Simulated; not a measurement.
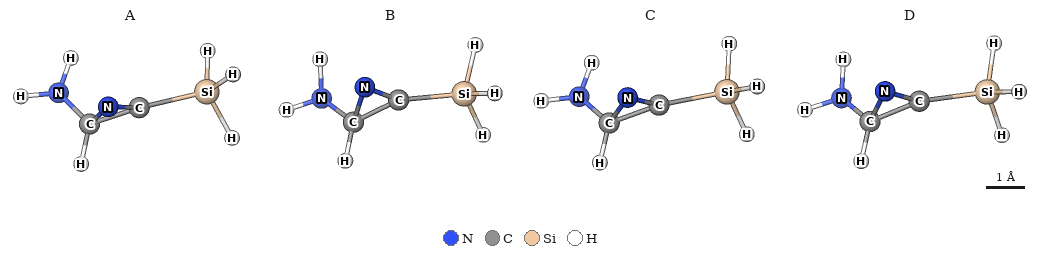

4 geometries from one relaxation of C2H6N2Si, in shuffled order. The picture is a ball-and-stick view, seen from a free direction.

The run was meant to prepare an end point of a later path (inversion) calculation, from a guessed geometry; whether the relaxed structure still is that end point isn't judged here.

Level of theory: RKS PBE0-D4/6-31G. Settings: no spin polarisation; force threshold 0.015 eV/Å; at most 40 steps.

> Order the frames from highest to lowest energy.

B, D, C, A. They are steps 0, 2, 6, 14, at +28.9 kcal/mol, +2.22 kcal/mol, +0.37 kcal/mol relative to the last. The largest move after the best rigid fit is that of an N atom, 0.61 Å. By element the largest moves are N 0.61 Å, H 0.51 Å, C 0.20 Å, Si 0.09 Å. Some distances before and after: C–N 1.491 → 1.609 Å, C–N 1.177 → 1.288 Å, C–Si 1.789 → 1.886 Å, H–N 1.073 → 1.007 Å. Bond angles that change, for instance: C–N–H 105.9° → 118.9°, H–N–H 104.7° → 115.4°, N–C–N 111.2° → 121.1°. Among other motions, torsion angles change about C–Si by about 40°. The energy falls by 28.9 kcal/mol in 13 accepted moves (14 points after the start). Largest force component: 9.3 eV/Å at the start, 0.013 eV/Å at the end. The line search rejected the trial step at point 7 of the run, counted from 0.

The PBE0-D4/6-31G relaxation behind this (11 atoms in its input) took 68 s on one thread of AMD EPYC 7R43 (Zen 3). Launch command: `dft run input.yaml --threads 1 --pin off --max-ram 2048MiB --backend cpu --events-out ev --progress --plain --runs-dir out`. The host was shared, and the program was a development build.
